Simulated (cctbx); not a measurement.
# Bonding in the diffraction of PdSb

PdSb (space group P6₃/mmc, No. 194), with a = 3.440 Å and c = 8.009 Å. Static structure factors of the conventional cell, from a PBE density from GPAW (a 450 eV cutoff and 8 × 8 × 3 k-points), are set against those of free spherical atoms at the same places. The geometry is the one relaxed with PBE. The right panel gives the relative changes of the structure factors for X-rays and for electrons, without the weakest reflections.

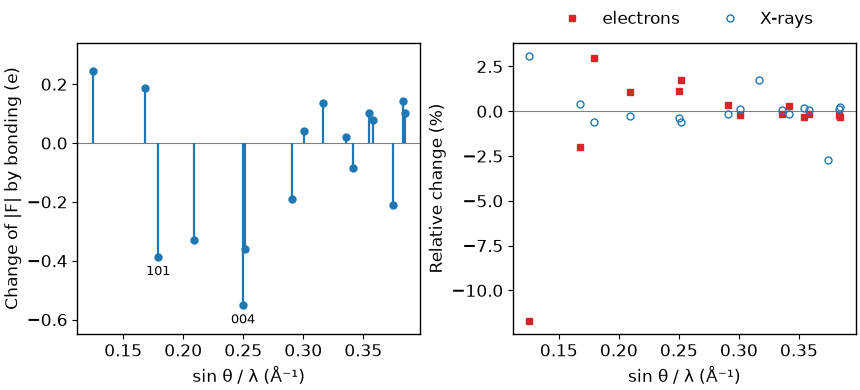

Among the reflections shown the largest change is on 004: |F| goes from 144.76 to 144.21 e, a change of −0.4 %. Electrons feel the nuclei and the electrons together, and at low angles the two nearly cancel, so the same change of density weighs more: for electrons the structure factor of 002 changes by −11.7 %, for X-rays by 3.1 %.

| reflection | d (Å) | free atoms (e) | crystal (e) | change (e) |
| --- | --- | --- | --- | --- |
| 002 | 4.005 | 7.92 | 8.16 | 0.244 |
| 100 | 2.979 | 46.71 | 46.90 | 0.187 |
| 101 | 2.792 | 66.67 | 66.28 | −0.388 |
| 102 | 2.390 | 117.50 | 117.17 | −0.329 |
| 004 | 2.002 | 144.76 | 144.21 | −0.552 |
| 103 | 1.988 | 59.18 | 58.82 | −0.359 |
| 110 | 1.720 | 135.89 | 135.70 | −0.189 |
| 104 | 1.662 | 39.32 | 39.36 | 0.040 |

The run says nothing on whether this crystal structure is the stable one.

Unless a measurement is named, the values are calculated.

Measured cost of this study's runs, whether or not they are used above (SbPd), on shared hosts:

| program | run | level | atoms | k-mesh | cutoff | hardware | wall time |
| --- | --- | --- | --- | --- | --- | --- | --- |
| GPAW | SCF and density | PBE | 4 | 8×8×3 | 450 eV | 4 MPI ranks of Arm Neoverse N1 | 27 s |
| cctbx | structure factors | – | – | – | – | 1 thread of Arm Neoverse N1 | 0.48 s |

Each time is that of one step. Some steps read the files of earlier runs, which need not all be listed here.
